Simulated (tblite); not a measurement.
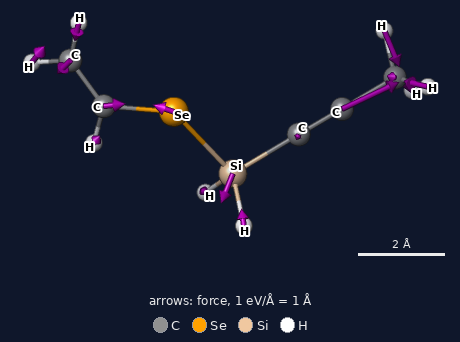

Starting geometry of C5H8SeSi with the computed forces as purple arrows. The picture is a ball-and-stick view, seen face on.

All numbers below come from tblite 0.8.0, GFN2-xTB geometry optimisation, gas phase. 

What follows when this structure is relaxed?

It isn't relaxed: the largest force vector, on a C atom, is 1.53 eV/Å. The final displacements have little in common with the starting forces (cosine between the two patterns 0.19). The energy falls by 21.7 kJ/mol in 219 geometry steps. The atom that moves furthest after the best rigid fit is an H atom (2.51 Å). Largest moves by element: H 2.51 Å, C 1.10 Å, Se 1.03 Å, Si 0.67 Å. Near-neighbour distances that change, for instance: C–Se 1.942 → 1.904 Å, C–H 1.122 → 1.090 Å, H–Si 1.488 → 1.459 Å, C–C 1.470 → 1.443 Å. Among the angles between lasting bonds that change: C–Se–Si 107.0° → 97.5°, H–Si–H 106.9° → 114.0°, Se–Si–H 111.0° → 104.8°. Among other motions, groups turn about Se–Si by about 75°, C–Se by about 40°.

Time and hardware: the GFN2-xTB geometry optimisation behind this (15 atoms in its input) took 2.7 s of wall time on one thread of Arm Neoverse N1, with a peak memory of 0.18 GiB. The host was shared with other jobs.
